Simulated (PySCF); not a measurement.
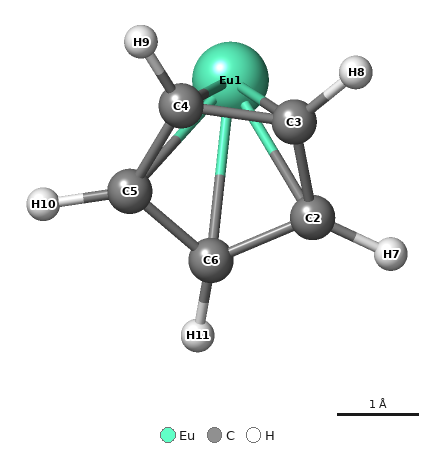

Starting structure of C5H5Eu (charge +2). A ball-and-stick model, seen at a tilt.

These are results of PySCF, RKS PBE0, Eu lcecp-1-SVP with ECP52, C def2-SVP, H def2-SVP; non-relativistic Hamiltonian with scalar-relativistic core potentials; density fitting, not measurements.

Input file:
```
mol = gto.M(atom='''
Eu    -0.00000    -0.00000    -0.68953
C      1.21000    -0.00000     1.61737
C      0.37391     1.15078     1.61737
C     -0.97891     0.71122     1.61737
C     -0.97891    -0.71122     1.61737
C      0.37391    -1.15078     1.61737
H      2.29997    -0.00001     1.66737
H      0.71074     2.18740     1.66737
H     -1.86071     1.35189     1.66737
H     -1.86072    -1.35188     1.66737
H      0.71072    -2.18740     1.66737''',
    basis={'Eu': 'lcecp-1-SVP', 'C': 'def2-SVP', 'H': 'def2-SVP'},
    ecp={'Eu': 'lcecp-1-SVP'},
    charge=2, spin=0)
mf = dft.RKS(mol, xc='PBE0')
mf.grids.atom_grid = (50, 194)  # f atoms: at least (60, 302), unpruned
mf = mf.density_fit()  # Eu AutoAux, C def2-universal-JKFIT, H def2-universal-JKFIT
mf.conv_tol = 1e-08; mf.max_cycle = 55
mf.kernel(dm0)
# quasi-Newton relaxation in Cartesian coordinates to a largest gradient under 0.00045 Eh/bohr, steps kept in the point group
```

Command:
```bash
OMP_NUM_THREADS=2 python run.py
```

### What does the optimiser find from here?

The atom that moves furthest after the best rigid fit is Eu1 (0.063 Å). By element the largest moves are Eu 0.063 Å, H 0.009 Å, C 0.004 Å. Among the contacts that change: Eu1–C2 2.605 → 2.546 Å, C2–H7 1.091 → 1.095 Å. After 5 geometry steps the energy has fallen by 4.02 kJ/mol. The largest force component goes from 1.2 to 0.0024 eV/Å. Cost: 37 s on 2 threads of Arm Neoverse V2 (shared host), peak memory 1.6 GiB.

The structure at the end:

```xyz
11

Eu    0.0000    0.0000   -0.6267
C     1.2101    0.0000    1.6129
C     0.3739    1.1509    1.6129
C    -0.9790    0.7113    1.6129
C    -0.9790   -0.7113    1.6129
C     0.3739   -1.1509    1.6129
H     2.3046    0.0000    1.6592
H     0.7122    2.1918    1.6592
H    -1.8644    1.3546    1.6592
H    -1.8644   -1.3546    1.6592
H     0.7121   -2.1918    1.6592
```

After the run, drawn alike:

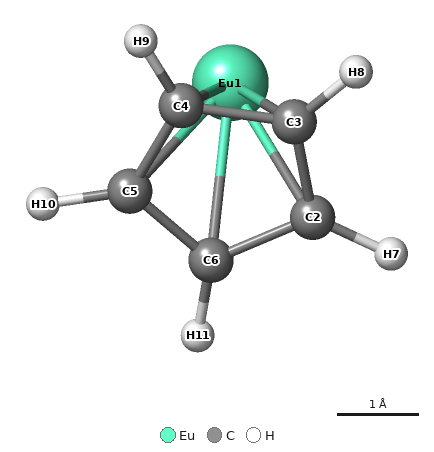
